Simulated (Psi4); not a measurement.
# MP2/def2-TZVPD (density fitting, core potential, density fitting for correlation, sweep point 4) run of C2H5I (iodoethane)

What is the vertical ionisation energy of C2H5I (iodoethane) at MP2/def2-TZVPD (density fitting, core potential, density fitting for correlation, sweep point 4)? 

The calculation is run with Psi4 1.11.

## Step 1: The molecule

C2H5I: 8 atoms, total charge 0, spin state singlet. As SMILES, `CCI`. The coordinates come from a PBE0-D4/def2-TZVP relaxation.

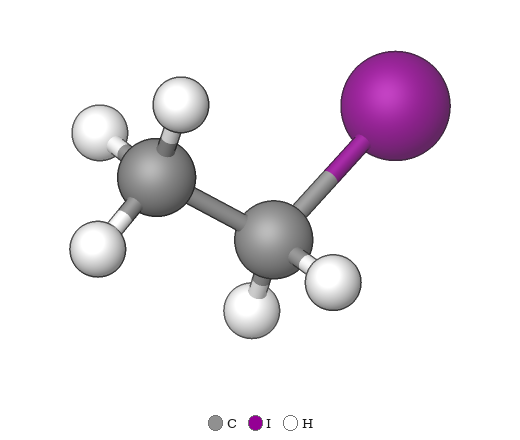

Viewed from a chosen angle; carbon grey, iodine purple, hydrogen white.

## Step 2: The energy at MP2/def2-TZVPD (density fitting, core potential, density fitting for correlation, sweep point 4)

File input.inp:

```
memory 1.6 GB

molecule system {
  0 1
  C     -0.94522211     1.10016076    -0.56657769
  C      0.47743931    -1.19793518     0.32886904
  I      3.99765892    -0.21911374     2.10173450
  H     -2.71886236     0.50710801    -1.45321829
  H      0.14082239     2.16643872    -1.95701927
  H     -1.40187443     2.36272457     0.99775650
  H      0.99941946    -2.45823133    -1.20899008
  H     -0.54938118    -2.26115179     1.75748309
  units bohr
  symmetry c1
}

set {
  basis def2-TZVPD
  puream true
  scf_type df
  num_frozen_docc 6
}

e_tot = energy("mp2")
```

On the command line:

```bash
$ psi4 -i input.inp -o input.out -n 1
```

input.out:

```text
[...]
    !!!  WARNING: ECP capability is in beta. Please check occupations closely.  !!!
[...]
  Running in c1 symmetry.
[...]
  Nuclear repulsion =  121.359122360299111
[...]
  Multiplicity = 1
[...]
  Nalpha       = 21
  Nbeta        = 21
[...]
    Number of basis functions: 178
[...]
   @DF-RHF iter   1:  -375.00870607408632   -2.36982e+00   4.52549e-03 DIIS/ADIIS
[...]
   @DF-RHF iter  12:  -375.33804492838681   -1.48361e-11   3.74410e-09 DIIS
[...]
    Orbital Energies [Eh]
    ---------------------
    Doubly Occupied:
       1A    -11.285775     2A    -11.235740     3A     -7.720910
       4A     -5.574566     5A     -5.566384     6A     -5.566326
       7A     -2.270491     8A     -2.266370     9A     -2.266315
      10A     -2.257116    11A     -2.257114    12A     -1.061239
      13A     -0.904629    14A     -0.813950    15A     -0.643924
      16A     -0.595918    17A     -0.554983    18A     -0.524571
      19A     -0.436845    20A     -0.358419    21A     -0.357668
[...]
  @DF-RHF Final Energy:  -375.33804492838681
   => Energetics <=
    Nuclear Repulsion Energy =            121.3591223602991107
    One-Electron Energy =                -864.3558267045923458
    Two-Electron Energy =                 367.6586594159064134
    Total Energy =                       -375.3380449283868074
[...]
 Multipole Moments:
 ------------------------------------------------------------------------------------
     Multipole            Electronic (a.u.)      Nuclear  (a.u.)        Total (a.u.)
 ------------------------------------------------------------------------------------
 L = 1.  Multiply by 2.5417464519 to convert [e a0] to [Debye]
 Dipole X            :         39.7612948          -40.5608901           -0.7995953
 Dipole Y            :         -2.1153115            1.9714610           -0.1438505
 Dipole Z            :         20.8998249          -21.3077356           -0.4079107
 Magnitude           :                                                    0.9090856
[...]
```

Wall time 9.9 s (1 thread of Intel Xeon at 2.70GHz, shared host); peak memory 0.34 GiB.

## Step 3: The doublet cation at the same level

File job.inp:

```
memory 1.6 GB

molecule {
  1 2
  C     -0.94522211     1.10016076    -0.56657769
  C      0.47743931    -1.19793518     0.32886904
  I      3.99765892    -0.21911374     2.10173450
  H     -2.71886236     0.50710801    -1.45321829
  H      0.14082239     2.16643872    -1.95701927
  H     -1.40187443     2.36272457     0.99775650
  H      0.99941946    -2.45823133    -1.20899008
  H     -0.54938118    -2.26115179     1.75748309
  units bohr
  symmetry c1
}

set {
  basis def2-TZVPD
  reference uhf
  puream true
  scf_type df
  num_frozen_docc 6
  maxiter 100
}

energy('mp2')
print_variables()
```

On the command line:

```bash
$ psi4 -n 1 job.inp job.out
```

job.out:

```text
[...]
    !!!  WARNING: ECP capability is in beta. Please check occupations closely.  !!!
[...]
  Running in c1 symmetry.
[...]
  Nuclear repulsion =  121.359122360299111
[...]
  Multiplicity = 2
[...]
  Nalpha       = 21
  Nbeta        = 20
[...]
    Number of basis functions: 178
[...]
   @DF-UHF iter   1:  -374.76693476670744   -2.12805e+00   3.77801e-03 DIIS/ADIIS
[...]
   @DF-UHF iter  16:  -375.02357276196102   -1.85310e-11   7.50299e-09 DIIS
[...]
   @S^2 Observed:                7.634536008E-01
[...]
    Orbital Energies [Eh]
    ---------------------
    Alpha Occupied:
       1A    -11.503373     2A    -11.409530     3A     -8.031323
       4A     -5.892093     5A     -5.876153     6A     -5.868517
       7A     -2.583566     8A     -2.581236     9A     -2.572903
      10A     -2.562372    11A     -2.561729    12A     -1.278519
      13A     -1.168235    14A     -1.037403    15A     -0.850763
      16A     -0.788242    17A     -0.747910    18A     -0.715434
      19A     -0.683850    20A     -0.672404    21A     -0.632023
    Alpha Virtual:
      22A     -0.125852    23A     -0.081923    24A     -0.070176
      25A     -0.063905    26A     -0.049895    27A     -0.024365
[...]
  @DF-UHF Final Energy:  -375.02357276196102
   => Energetics <=
    Nuclear Repulsion Energy =            121.3591223602991107
    One-Electron Energy =                -853.6204941185403641
    Two-Electron Energy =                 357.2377989962802189
    Total Energy =                       -375.0235727619610202
  UHF NO Occupations:
  HONO-2 :   19  A 1.9980660
  HONO-1 :   20  A 1.9959812
[...]
 Multipole Moments:
 ------------------------------------------------------------------------------------
     Multipole            Electronic (a.u.)      Nuclear  (a.u.)        Total (a.u.)
 ------------------------------------------------------------------------------------
 L = 1.  Multiply by 2.5417464519 to convert [e a0] to [Debye]
 Dipole X            :         39.6343664          -40.5608901           -0.9265237
 Dipole Y            :         -2.1999300            1.9714610           -0.2284690
 Dipole Z            :         20.8391824          -21.3077356           -0.4685532
 Magnitude           :                                                    1.0631022
[...]
```

It took 10 s on 1 thread of Intel Xeon at 2.70GHz, shared host; peak memory 0.34 GiB.

## Step 4: What came out

Level: MP2/def2-TZVPD (density fitting, core potential, density fitting for correlation, sweep point 4), 6 core orbitals frozen.

| quantity | value |
| --- | --- |
| singlet C2H5I: total energy | -376.18562 Eh |
| singlet C2H5I: HOMO energy (Hartree–Fock orbitals) | -9.73 eV |
| singlet C2H5I: LUMO energy (Hartree–Fock orbitals) | 1.28 eV |
| singlet C2H5I: HOMO–LUMO gap (Hartree–Fock orbitals) | 11.01 eV |
| singlet C2H5I: correlation energy (6 core orbitals frozen) | -847.6 mEh |
| doublet cation: total energy | -375.83206 Eh |
| doublet cation: HOMO energy (Hartree–Fock orbitals) (highest over α and β) | -16.71 eV |
| doublet cation: LUMO energy (Hartree–Fock orbitals) (lowest over α and β) | -7.49 eV |
| doublet cation: correlation energy (6 core orbitals frozen) | -808.5 mEh |
| doublet cation: ⟨S²⟩ of the reference determinant | 0.763 |
| vertical ionisation energy (to the doublet cation) | 9.621 eV |

What this shows: Removing an electron at fixed nuclei costs 9.62 eV (928 kJ/mol).
